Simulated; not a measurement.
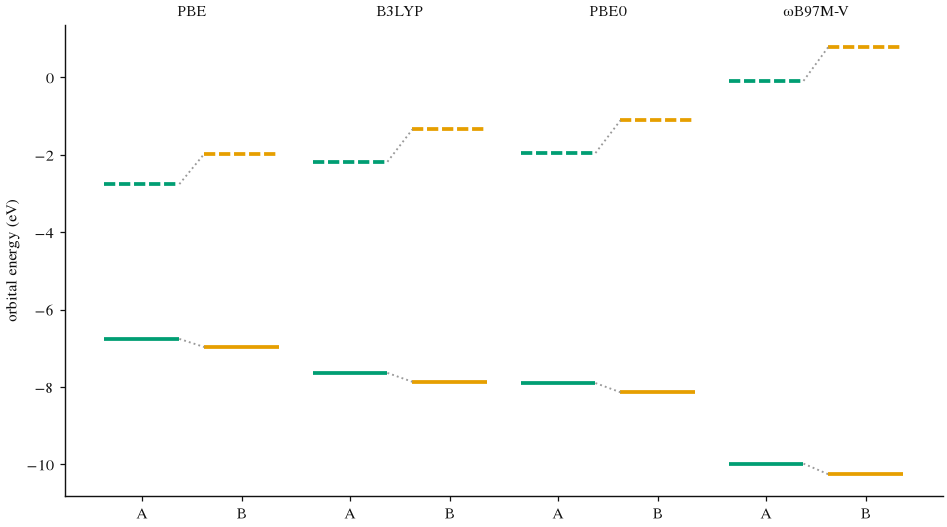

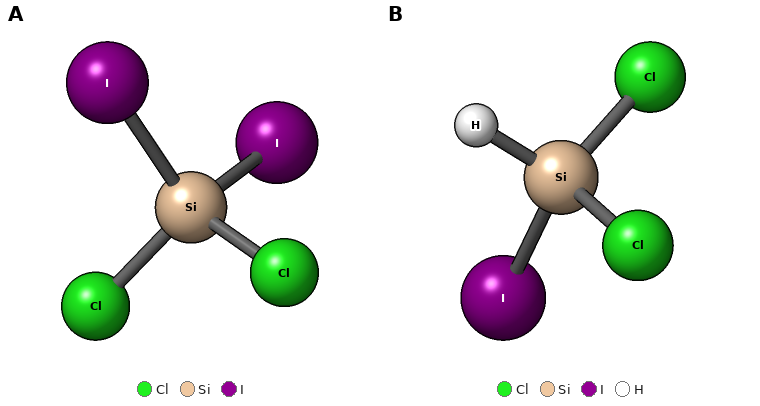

One change: A, SiI₂Cl₂ (SMILES Cl[Si](Cl)(I)I), becomes B, SiHICl₂ (SMILES Cl[SiH](Cl)I). I on Si is replaced by H. HOMO (solid) and LUMO (dashed) computed in def2-TZVPP at PBE0-D4/def2-TZVP geometries, both minima by their frequencies, gas phase. Empty levels above zero depend strongly on the basis.

What does the change do to HOMO and LUMO?

Answer. PBE: the HOMO falls by 0.21 eV, the LUMO rises by 0.78 eV, and the separation goes from 4.00 to 5.00 eV. B3LYP: the HOMO falls by 0.23 eV, the LUMO rises by 0.84 eV, and the separation goes from 5.45 to 6.52 eV. PBE0: the HOMO falls by 0.24 eV, the LUMO rises by 0.84 eV, and the separation goes from 5.94 to 7.02 eV. ωB97M-V: the HOMO falls by 0.28 eV, the LUMO rises by 0.88 eV, and the separation goes from 9.89 to 11.05 eV.

Do the functionals agree on the effect?

Answer. They agree on the direction for both levels; the HOMO shift lies between −0.28 and −0.21 eV and the LUMO shift between 0.78 and 0.88 eV, while the separations themselves differ by up to 6.1 eV between functionals.

Note: core potentials past krypton; spin-orbit coupling is left out, and with I it can shift these values.
